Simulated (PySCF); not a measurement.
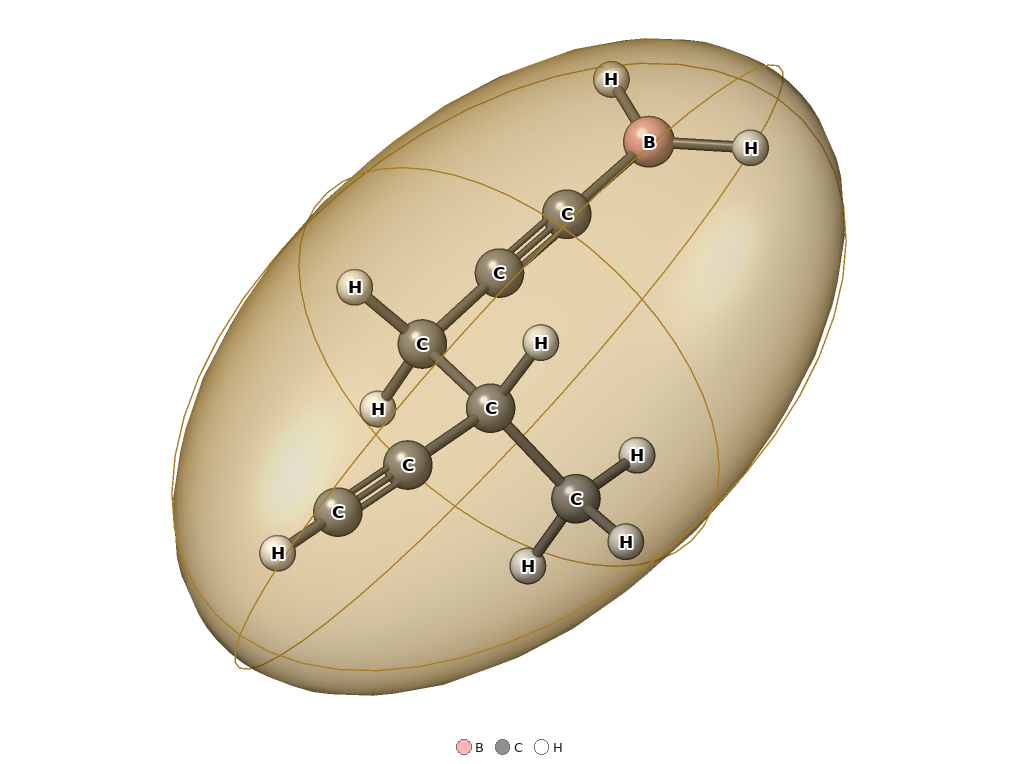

The ellipsoid shows the static dipole polarisability: its half-axes are proportional to the principal values. Computed geometry: GFN2-xTB optimisation. No frequency run is at hand to confirm it as a minimum. Level of theory: CAM-B3LYP/def2-SVPD (PySCF 2.14.0).

Give the principal values, the mean and the anisotropy.

Principal values 68.0, 76.7, 148.1 bohr³; mean 97.6 bohr³ (14.46 Å³); anisotropy 76.0 bohr³, so the longest axis is 2.18 times the shortest.

The geometry is semi-empirical. Around B such bond lengths and angles can be off by a tenth of an ångström or more and by several degrees, and values that hang on the shape move with them.

Run time: the TDDFT CAM-B3LYP/def2-SVPD run behind this (17 atoms in its input) took 2.5 min of wall time on one thread of Intel Xeon at 2.5 GHz, with a peak memory of 1.1 GiB. The host was shared with other jobs.
